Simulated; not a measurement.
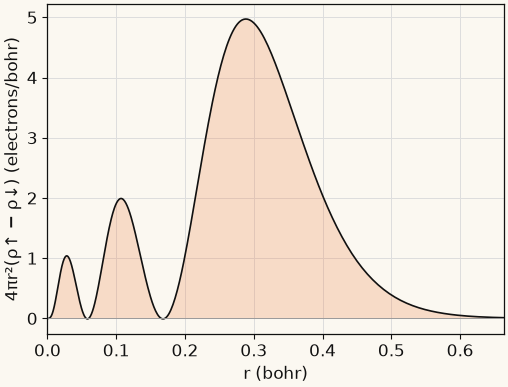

The Pu⁶³⁺ ion in the configuration [Ar] 3d10 4s2 4p1 (high spin). Theory: scalar-relativistic Kohn-Sham, LDA (Slater exchange, Perdew-Wang correlation), spin-polarised, spherical densities, point nucleus (computed with the in-house radial solver).

```
Z 94
configuration [Ar] 3d10 4s2 4p1 5s0 4d0
relativity scalar-relativistic
functional lda,pw
spin polarised
nucleus point
c 137.035999084
```

The plot shows the radial spin density.

### Read the plot.

The curve integrates to 1 unpaired electron, held by 4p (+1). Its largest value, 4.97 electrons/bohr, lies near r = 0.29 bohr. Regions of the opposite sign are negligible.

Run time: the run behind this took 0.21 s (wall time) on one thread (processor not recorded).
